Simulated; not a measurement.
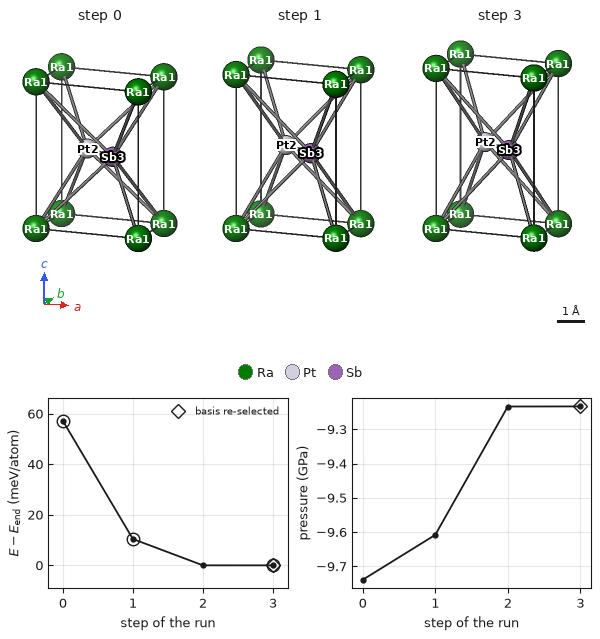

Frames of a relaxation of crystalline RaSbPt (built on the BaSbPt-type type) (coarse preliminary run), marked on the history of the run. Style: ball-and-stick. Shown: the cell of the calculation, slightly off an axis.

The calculation used DFT PBEsol, scalar-relativistic, plane waves, PAW.

Input
```yaml
crystal:
  lattice:
    - [5.083582829, 0.0, 0.0]
    - [-2.5417914145, 4.4025118721, 0.0]
    - [0.0, 0.0, 5.549217272]
  atoms:
    - { symbol: Ra, position: [0.0, 0.0, 0.0] }
    - { symbol: Pt, position: [0.3333333333, 0.6666666667, 0.5] }
    - { symbol: Sb, position: [0.6666666667, 0.3333333333, 0.5] }
basis:
  ecutwfc: 600
  ecutrho_ratio: 5
kpoints:
  mp_grid: { grid: [4, 4, 4] }
hamiltonian:
  xc: pbesol
scf:
  occupations: { method: gaussian, width: 0.05 }
output:
  forces: true
  stress: true
  eigenvalues: true
relax:
  f_tol: 0.04
  max_steps: 40
  cell: { stress_tol: 0.4, fix: [volume] }
```

Launched with:
```bash
dft run input.yaml --threads 4 --pin off --max-ram 8192MiB --backend cpu --events-out ev --progress --plain --runs-dir out
```

Q: Describe the path.

A: The atoms keep their places relative to the cell (all moves are under 0.005 Å). The drawn cell changes at constant volume: a = b 5.084 → 4.866 Å (−4.3 %), c 5.549 → 6.057 Å (+9.1 %). Some distances before and after: Pt2–Sb3 2.935 → 2.809 Å, Ra1–Pt2 4.039 → 4.131 Å, Ra1–Sb3 4.039 → 4.131 Å. The space group stays P-6m2 (No. 187). The energy falls by 57.2 meV per atom in 2 accepted moves (3 points after the start). All forces vanish by symmetry, so only the cell relaxes. Pressure: −9.74 GPa at the start and −9.23 GPa at the end. At 1 point the geometry stayed and the basis and grid were re-selected for the new cell (energy shift of less than 0.05 meV per atom at most each time). Cost: 9.7 s on 4 threads of Arm Neoverse V2 (shared host), peak memory 0.72 GiB. From step 0 to 1: energy −46.8 meV per atom. From step 1 to 3: energy −10.4 meV per atom.

| step | E − E(0), meV/atom | pressure, GPa | note |
| --- | --- | --- | --- |
| 0 | 0.00 | -9.74 |  |
| 1 | -46.76 | -9.61 |  |
| 2 | -57.19 | -9.23 |  |
| 3 | -57.20 | -9.23 | same geometry, new basis |
